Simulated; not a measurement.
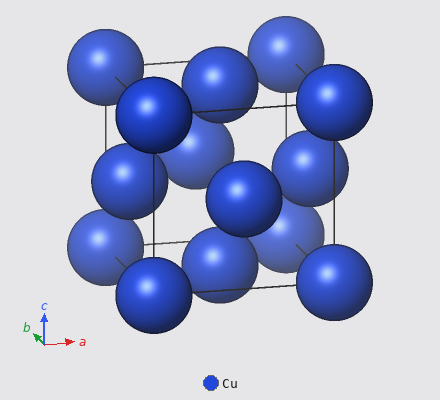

Cu (Fm-3m, No. 225): a calculation's starting geometry.

```cif
data_structure
_symmetry_space_group_name_H-M 'Fm-3m'
_symmetry_Int_Tables_number 225
_cell_length_a 3.6100
_cell_length_b 3.6100
_cell_length_c 3.6100
_cell_angle_alpha 90.000
_cell_angle_beta 90.000
_cell_angle_gamma 90.000
_cell_volume 47.05
loop_
_atom_site_label
_atom_site_type_symbol
_atom_site_symmetry_multiplicity
_atom_site_Wyckoff_symbol
_atom_site_fract_x
_atom_site_fract_y
_atom_site_fract_z
_atom_site_occupancy
Cu1 Cu 4 a 0.00000 0.00000 0.00000 1
```

Question: What will a dark-field STEM-like image along [221] show? The image is simulated as a sum over atoms of Z^1.7, blurred by a 0.58 Å probe (no channelling). The probe carries 15 % of its weight in a tail 2.5 times as wide. The display is stretched by a gamma of 0.8; percentages refer to the linear signal. Shot noise and a slight drift were added.

Answer: The columns repeat on a centred rectangular net of 0.85 × 2.55 Å (plane group c2mm). All columns are alike (Cu). The shortest distance between visible columns is 0.85 Å in projection. Along the beam the structure repeats every 10.83 Å (by the cell; the image doesn't show it).

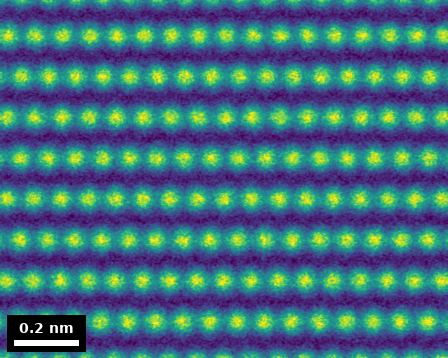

The simulated image.

Cost: a run of the PBE single point behind this took 0.27 s on 4 threads (processor not recorded). The program was a development build.
